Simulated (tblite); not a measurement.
## Run report: C$_{6}$H$_{10}$OSSi$_{2}$, geometry relaxation (part 1 of 2)

The run: geometry relaxation of C$_{6}$H$_{10}$OSSi$_{2}$, SMILES Oc1cccc([SiH2][SiH2]S)c1. Method and program: GFN2-xTB geometry optimisation, gas phase (tblite 0.8.0).

It belongs to a series of runs on one base structure; here: H on C replaced by OH.

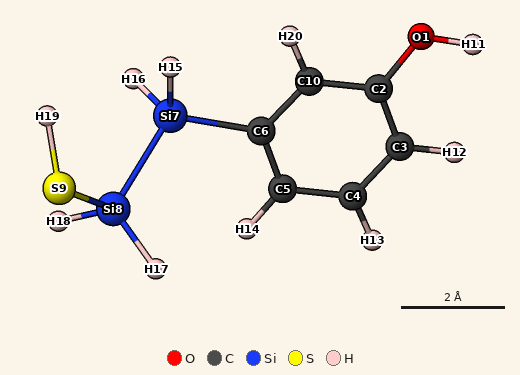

Figure 1. The structure as given in the input (ball-and-stick view, seen at a tilt; atoms are numbered from 1 in the order of the input).

### Summary

```csv
quantity,value
outcome,converged
total energy,−781.4585 eV
hardware,"1 CPU thread, shared host"
wall time,3.6 s
peak memory,0.18 GiB
```

### Input
```
{"job": {"kind": "relax", "xc": "GFN2-xTB", "basis": "xTB"}, "charge": 0, "multiplicity": 1}
O     -2.953500     2.288000    -0.722200
C     -2.298900     1.103100    -0.521300
C     -2.850700    -0.144200    -0.730100
C     -2.104000    -1.279300    -0.500500
C     -0.789300    -1.200900    -0.023900
C     -0.235500     0.042700     0.185200
Si     1.494400     0.280600     0.790300
Si     2.943000    -1.175700    -0.001600
S      4.674900    -0.101400    -0.717200
C     -1.000300     1.176700    -0.052700
H     -3.806300     2.299800    -1.273000
H     -3.880600    -0.214700    -1.088100
H     -2.592900    -2.228600    -0.669500
H     -0.227600    -2.110500     0.142300
H      1.921400     1.647600     0.371400
H      1.544600     0.303500     2.271400
H      2.470000    -1.957000    -1.127800
H      3.444300    -1.999400     1.125500
H      4.759700     1.132600    -0.004100
H     -0.517800     2.147700     0.133300
```

The first line tells a small driver script what to run in tblite; the rest is the geometry in Å.

Run as:
```bash
OMP_NUM_THREADS=1 python <driver script> task.json out
```

### Log
```
step      E/eV     max force
  0    -780.89814    2.011
  1    -781.09618    1.216
  2    -781.17364    0.754
  3    -781.21438    0.772
  4    -781.26020    0.901
  5    -781.30999    0.603
  6    -781.33130    0.480
  7    -781.35162    0.359
  8    -781.36718    0.367
  9    -781.37807    0.263
 10    -781.38346    0.144
 11    -781.38732    0.191
 12    -781.39249    0.240
 13    -781.39816    0.222
 14    -781.40191    0.111
 15    -781.40384    0.098
 16    -781.40520    0.088
 17    -781.40674    0.104
 18    -781.40848    0.111
 19    -781.41010    0.106
 20    -781.41148    0.096
 21    -781.41274    0.097
 22    -781.41396    0.098
 23    -781.41523    0.091
 24    -781.41662    0.089
 25    -781.41814    0.095
 26    -781.41956    0.087
 27    -781.42052    0.065
 28    -781.42106    0.046
 29    -781.42147    0.053
 30    -781.42201    0.062
 31    -781.42273    0.077
 32    -781.42357    0.060
 33    -781.42432    0.055
 34    -781.42487    0.045
 35    -781.42524    0.059
 36    -781.42554    0.051
 37    -781.42585    0.041
 38    -781.42629    0.050
 39    -781.42690    0.069
 40    -781.42756    0.067
 41    -781.42807    0.043
 42    -781.42843    0.043
 43    -781.42875    0.054
 44    -781.42914    0.073
 45    -781.42954    0.062
 46    -781.42986    0.047
 47    -781.43009    0.037
 48    -781.43031    0.043
 49    -781.43058    0.053
 50    -781.43090    0.045
 51    -781.43123    0.038
 52    -781.43149    0.035
 53    -781.43170    0.033
 54    -781.43189    0.030
 55    -781.43210    0.031
 56    -781.43232    0.030
 57    -781.43253    0.036
 58    -781.43270    0.034
 59    -781.43286    0.027
 60    -781.43304    0.035
 61    -781.43324    0.044
 62    -781.43349    0.044
 63    -781.43380    0.040
 64    -781.43418    0.052
 65    -781.43459    0.053
 66    -781.43492    0.054
 67    -781.43514    0.045
 68    -781.43535    0.039
 69    -781.43560    0.041
 70    -781.43586    0.045
 71    -781.43618    0.047
 72    -781.43649    0.048
 73    -781.43685    0.057
 74    -781.43726    0.073
 75    -781.43767    0.064
 76    -781.43789    0.082
 77    -781.43828    0.056
 78    -781.43856    0.034
 79    -781.43885    0.030
 80    -781.43900    0.022
 81    -781.43913    0.023
 82    -781.43924    0.025
 83    -781.43941    0.031
 84    -781.43958    0.031
 85    -781.43971    0.026
 86    -781.43978    0.022
 87    -781.43984    0.033
 88    -781.43989    0.021
 89    -781.43995    0.017
 90    -781.44000    0.018
 91    -781.44006    0.016
 92    -781.44012    0.018
 93    -781.44017    0.012
 94    -781.44021    0.013
 95    -781.44025    0.014
 96    -781.44030    0.021
 97    -781.44037    0.019
 98    -781.44043    0.020
 99    -781.44048    0.023
100    -781.44054    0.029
101    -781.44061    0.027
102    -781.44074    0.028
103    -781.44096    0.023
104    -781.44110    0.027
105    -781.44129    0.034
106    -781.44152    0.037
107    -781.44186    0.044
108    -781.44225    0.051
109    -781.44263    0.033
110    -781.44294    0.046
111    -781.44319    0.031
112    -781.44339    0.029
113    -781.44355    0.025
114    -781.44370    0.031
115    -781.44396    0.041
116    -781.44427    0.036
117    -781.44464    0.043
118    -781.44485    0.031
119    -781.44512    0.046
120    -781.44540    0.057
121    -781.44569    0.049
122    -781.44590    0.038
123    -781.44611    0.040
124    -781.44637    0.048
125    -781.44670    0.054
126    -781.44701    0.040
127    -781.44723    0.034
128    -781.44738    0.028
129    -781.44755    0.047
130    -781.44778    0.056
131    -781.44813    0.050
132    -781.44846    0.051
133    -781.44865    0.037
134    -781.44888    0.046
135    -781.44909    0.039
136    -781.44920    0.038
137    -781.44935    0.027
138    -781.44944    0.023
139    -781.44959    0.028
140    -781.44972    0.031
141    -781.44990    0.031
142    -781.45015    0.032
143    -781.45041    0.038
144    -781.45066    0.052
145    -781.45091    0.049
146    -781.45122    0.070
147    -781.45157    0.072
148    -781.45206    0.065
149    -781.45269    0.054
150    -781.45316    0.053
151    -781.45357    0.065
152    -781.45414    0.060
153    -781.45474    0.048
154    -781.45514    0.048
155    -781.45544    0.052
156    -781.45583    0.054
157    -781.45629    0.056
158    -781.45658    0.054
159    -781.45676    0.038
160    -781.45692    0.034
161    -781.45707    0.036
162    -781.45722    0.025
163    -781.45731    0.028
164    -781.45741    0.038
165    -781.45751    0.041
166    -781.45765    0.032
167    -781.45777    0.024
168    -781.45787    0.023
169    -781.45795    0.021
170    -781.45802    0.018
171    -781.45809    0.016
172    -781.45817    0.018
173    -781.45822    0.021
174    -781.45826    0.024
175    -781.45830    0.013
176    -781.45835    0.011
177    -781.45840    0.015
178    -781.45845    0.017
179    -781.45849    0.013
180    -781.45852    0.013
181    -781.45855    0.008
```

### Trajectory as extended XYZ (Å, eV, eV/Å), 11 of the 182 frames kept, from step=0 to step=181
```
20
Properties=species:S:1:pos:R:3:forces:R:3 step=0 energy=-780.89814
O    -2.9535    2.2880   -0.7222   -1.0450   0.2980  -0.7520
C    -2.2989    1.1031   -0.5213   -0.2870   0.7490  -0.1420
C    -2.8507   -0.1442   -0.7301   -0.6210  -0.0850  -0.3120
C    -2.1040   -1.2793   -0.5005    0.3310  -0.2700   0.3160
C    -0.7893   -1.2009   -0.0239   -1.0510  -0.4190  -0.5310
C    -0.2355    0.0427    0.1852   -0.3930   0.2880   0.0100
Si    1.4944    0.2806    0.7903   -0.2090   1.7010   0.9670
Si    2.9430   -1.1757   -0.0016    1.1790  -0.8580   0.0780
S     4.6749   -0.1014   -0.7172    0.3800   1.1040   0.4140
C    -1.0003    1.1767   -0.0527    0.6700   0.6530   0.2000
H    -3.8063    2.2998   -1.2730    1.5660  -0.7020   1.0490
H    -3.8806   -0.2147   -1.0881    0.3090  -0.0610   0.0710
H    -2.5929   -2.2286   -0.6695    0.2090  -0.1070   0.0250
H    -0.2276   -2.1105    0.1423   -0.0060   0.0750   0.0250
H     1.9214    1.6476    0.3714   -0.1660  -0.1700   0.1500
H     1.5446    0.3035    2.2714   -0.1120   0.0040  -0.1590
H     2.4700   -1.9570   -1.1278    0.2360  -0.1800  -0.1440
H     3.4443   -1.9994    1.1255   -0.0190  -0.0560  -0.4270
H     4.7597    1.1326   -0.0041   -0.4210  -1.5190  -0.6430
H    -0.5178    2.1477    0.1333   -0.5500  -0.4450  -0.1950
20
Properties=species:S:1:pos:R:3:forces:R:3 step=18 energy=-781.40848
O    -2.9787    2.2941   -0.8006    0.0330  -0.0050   0.0290
C    -2.3047    1.1412   -0.5391   -0.0260  -0.0290  -0.0200
C    -2.8646   -0.1132   -0.7496    0.0100  -0.0050  -0.0350
C    -2.1172   -1.2504   -0.4935   -0.0020  -0.0070   0.0420
C    -0.8206   -1.1499   -0.0246    0.0600   0.0750  -0.0360
C    -0.2495    0.1004    0.1998    0.0290   0.0630   0.0270
Si    1.5051    0.3579    0.8405    0.0820  -0.0060   0.0110
Si    3.0157   -1.1989    0.0140   -0.0310   0.1050   0.0170
S     4.7490   -0.1599   -0.7618   -0.0210   0.0500   0.0420
C    -1.0062    1.2344   -0.0531   -0.0830   0.0120  -0.0410
H    -3.8442    2.0961   -1.1763   -0.0330  -0.0290   0.0180
H    -3.8779   -0.1966   -1.1220    0.0170  -0.0070  -0.0030
H    -2.5548   -2.2228   -0.6631   -0.0180  -0.0180  -0.0080
H    -0.2416   -2.0455    0.1557   -0.0140   0.0160   0.0170
H     1.8741    1.7393    0.4719    0.0270  -0.0610   0.0100
H     1.4796    0.3450    2.3135   -0.0030  -0.0530  -0.0160
H     2.6343   -1.9966   -1.1451   -0.0330  -0.0350  -0.0110
H     3.5561   -2.1132    1.0216   -0.0190  -0.0260   0.0100
H     4.6367    0.9319   -0.0161    0.0330  -0.0530  -0.0310
H    -0.5959    2.2174    0.1152   -0.0060   0.0130  -0.0230
20
Properties=species:S:1:pos:R:3:forces:R:3 step=36 energy=-781.42554
O    -3.0390    2.2747   -0.8064    0.0080   0.0160  -0.0080
C    -2.3232    1.1435   -0.5644   -0.0060   0.0050   0.0170
C    -2.8523   -0.1248   -0.7672    0.0060  -0.0040   0.0060
C    -2.0817   -1.2398   -0.4869    0.0200  -0.0100  -0.0170
C    -0.7900   -1.0965   -0.0178    0.0210  -0.0010   0.0030
C    -0.2395    0.1673    0.1801    0.0200   0.0090  -0.0080
Si    1.5146    0.3751    0.8445    0.0100  -0.0010   0.0190
Si    2.9938   -1.2001    0.0066   -0.0300   0.0370  -0.0170
S     4.7385   -0.1940   -0.7810    0.0080  -0.0060  -0.0060
C    -1.0213    1.2789   -0.0949    0.0090   0.0080  -0.0130
H    -3.9236    2.0471   -1.1171    0.0050  -0.0130  -0.0070
H    -3.8608   -0.2355   -1.1439   -0.0060  -0.0050   0.0150
H    -2.4922   -2.2261   -0.6431   -0.0230  -0.0110   0.0000
H    -0.1980   -1.9748    0.1969    0.0090  -0.0220  -0.0030
H     1.9552    1.7509    0.5580   -0.0320  -0.0060   0.0120
H     1.4580    0.2430    2.3094   -0.0080   0.0180   0.0150
H     2.5890   -1.9951   -1.1471   -0.0190  -0.0200  -0.0110
H     3.5146   -2.1302    1.0120   -0.0100  -0.0040  -0.0030
H     4.6847    0.8728    0.0015    0.0230  -0.0030   0.0070
H    -0.6319    2.2744    0.0482   -0.0050   0.0140   0.0000
20
Properties=species:S:1:pos:R:3:forces:R:3 step=54 energy=-781.43189
O    -3.0472    2.2569   -0.8282   -0.0100   0.0120   0.0120
C    -2.3195    1.1367   -0.5718    0.0090   0.0060  -0.0220
C    -2.8377   -0.1393   -0.7552   -0.0040   0.0030   0.0030
C    -2.0506   -1.2455   -0.4856    0.0040   0.0040   0.0100
C    -0.7572   -1.0839   -0.0280    0.0040   0.0020   0.0200
C    -0.2256    0.1882    0.1705    0.0180  -0.0010   0.0100
Si    1.5100    0.4106    0.8734    0.0050   0.0070   0.0070
Si    2.9523   -1.1711   -0.0105   -0.0200   0.0090   0.0000
S     4.7194   -0.2288   -0.8221    0.0170   0.0030  -0.0100
C    -1.0163    1.2909   -0.1128    0.0080  -0.0090   0.0040
H    -3.9329    2.0135   -1.1234   -0.0010  -0.0020  -0.0120
H    -3.8538   -0.2602   -1.1073   -0.0060  -0.0180  -0.0110
H    -2.4522   -2.2377   -0.6311   -0.0180   0.0080  -0.0100
H    -0.1519   -1.9549    0.1825    0.0020  -0.0010   0.0060
H     1.9269    1.8024    0.6363    0.0000  -0.0240   0.0010
H     1.4289    0.2386    2.3349    0.0040   0.0120  -0.0200
H     2.5083   -1.9507   -1.1614   -0.0100   0.0090  -0.0130
H     3.4428   -2.1312    0.9817    0.0200  -0.0080   0.0080
H     4.7835    0.7856    0.0269    0.0070  -0.0110   0.0110
H    -0.6323    2.2906    0.0186   -0.0290  -0.0020   0.0070
20
Properties=species:S:1:pos:R:3:forces:R:3 step=72 energy=-781.43649
O    -3.0674    2.2399   -0.8461   -0.0010  -0.0150  -0.0110
C    -2.3320    1.1275   -0.5758    0.0060  -0.0060   0.0250
C    -2.8332   -0.1553   -0.7595    0.0250  -0.0050  -0.0370
C    -2.0355   -1.2496   -0.4710    0.0040  -0.0060   0.0030
C    -0.7489   -1.0720    0.0001   -0.0060   0.0100   0.0170
C    -0.2335    0.2074    0.1981    0.0060   0.0010   0.0220
Si    1.5068    0.4419    0.8911   -0.0110   0.0250   0.0110
Si    2.9254   -1.1369   -0.0350   -0.0130  -0.0160  -0.0060
S     4.7044   -0.2400   -0.8695    0.0160   0.0440  -0.0100
C    -1.0388    1.2979   -0.0932    0.0140  -0.0030   0.0050
H    -3.9334    1.9856   -1.1870   -0.0060   0.0030   0.0080
H    -3.8388   -0.2936   -1.1358    0.0060  -0.0040   0.0120
H    -2.4219   -2.2477   -0.6166   -0.0260   0.0050  -0.0080
H    -0.1371   -1.9364    0.2218   -0.0070   0.0170  -0.0040
H     1.9288    1.8295    0.6499   -0.0130   0.0040  -0.0080
H     1.4371    0.2776    2.3535    0.0100  -0.0080  -0.0150
H     2.4248   -1.8620   -1.1975    0.0090  -0.0100  -0.0250
H     3.4331   -2.1371    0.9066   -0.0140  -0.0160   0.0320
H     4.9317    0.6296    0.1040    0.0000  -0.0190   0.0000
H    -0.6768    2.3042    0.0492    0.0020   0.0000  -0.0100
```

Hardware: one thread of Arm Neoverse N1. The machine was shared with other jobs.
